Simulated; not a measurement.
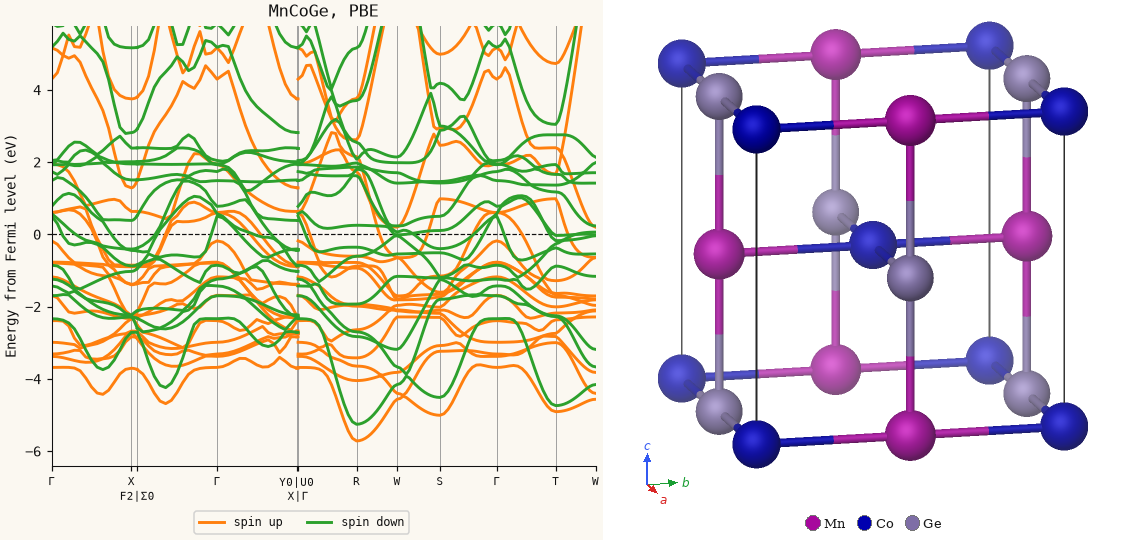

Band structure, beside the structure. Energies are counted from the Fermi level.

This input was run:

```
crystal:
  lattice:
    - [-2.2556969661, 2.3854575456, 2.4281222856]
    - [2.2556969661, -2.3854575456, 2.4281222856]
    - [2.2556969661, 2.3854575456, -2.4281222856]
  atoms:
    - { symbol: Mn, position: [0.5, 0.0, 0.5], spin: 3.72 }
    - { symbol: Co, position: [0.0, 0.0, 0.0], spin: 1.32 }
    - { symbol: Ge, position: [0.0, 0.5, 0.5] }
basis:
  ecutwfc: 420
kpoints:
  mp_grid: { grid: [14, 14, 14] }
  band_path:
    path:
      - [[0.0, 0.0, 0.0], [0.5, 0.5, -0.5], [0.46575477, 0.53424523, -0.46575477]]
      - [[-0.46575477, 0.46575477, 0.46575477], [0.0, 0.0, 0.0], [0.49129164, -0.49129164, 0.49129164]]
      - [[0.50870836, 0.49129164, -0.49129164], [0.5, 0.5, -0.5]]
      - [[0.0, 0.0, 0.0], [0.0, 0.5, 0.0], [0.25, 0.25, 0.25], [0.5, 0.0, 0.0], [0.0, 0.0, 0.0], [0.0, 0.0, 0.5], [0.25, 0.25, 0.25]]
    npoints: 14
hamiltonian:
  xc: pbe
scf:
  occupations: { method: gaussian, width: 0.1 }
  n_extra_bands: 7
output:
  forces: true
  stress: true
  eigenvalues: true
  populations: true
  dos: { projected: true, de: 0.02, nscf_kmesh: { grid: [17, 17, 17] } }
  bader: true
  write_density: true
  write_potential: true
  elf: true
  volumetric_format: npy
magnetization:
  spin_polarized: true
checkpoint:
  read: start.run
  write: ck
  compress: false
  write_wavefunctions: false
  write_every: 100000
```

Run as:
```bash
dft run input.yaml --threads 4 --pin off --max-ram 8192MiB --backend cpu --events-out ev --progress --plain --runs-dir out
```

### Is there a gap at the Fermi level?

A metal: 2 spin-up and 3 spin-down bands cross the Fermi level along this path.

### Which levels at Γ lie nearest to the Fermi level?

At Γ the nearest levels lie 0.18 eV below and 0.51 eV above the Fermi level.

### On which lines of the path do bands cross the Fermi level?

Bands cross the Fermi level on Γ–X, Σ0–Γ, Γ–Y0, Γ–R, R–W, W–S, S–Γ, Γ–T and T–W, and not on X–F2 and U0–X.

The structure is an invented one, so it need not be a known or stable phase.

The calculation behind this (3 atoms in its input, 2 SCF iterations) took 37 s of wall time on 4 threads of Intel Xeon at 2.6 GHz (Ice Lake), with a peak memory of 1.2 GiB. The host was shared with other jobs. The program was a development build.
